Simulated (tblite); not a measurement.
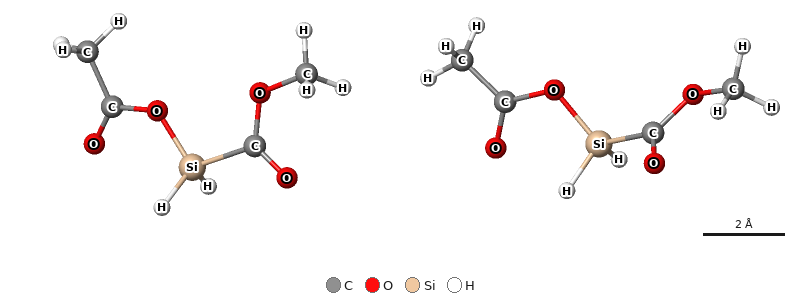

Two geometries of C4H8O4Si, drawn at one scale. One is the start of a relaxation, the other its converged end. The picture is a ball-and-stick view, seen at a tilt.

Method: tblite 0.8.0, GFN2-xTB geometry optimisation, gas phase. 

Which geometry has the lower energy?

The left one is the relaxed one. Over 194 geometry steps the energy falls by 110.3 kJ/mol. The largest move after the best rigid fit is that of an H atom, 1.37 Å. Largest moves by element: H 1.37 Å, O 1.15 Å, C 0.77 Å, Si 0.61 Å. Some distances before and after: O–Si 1.737 → 1.651 Å, C–Si 1.830 → 1.913 Å, C–O 1.286 → 1.207 Å, C–O 1.411 → 1.336 Å. Bond angles that change, for instance: O–C–Si 123.5° → 113.9°, C–Si–O 112.3° → 103.0°, O–C–C 121.4° → 112.4°. Among other motions, groups turn about C–Si by about 55°, C–O by about 45°, C–C by about 20°. Cost: 1.1 s on 1 thread of Arm Neoverse V2, on a shared host.
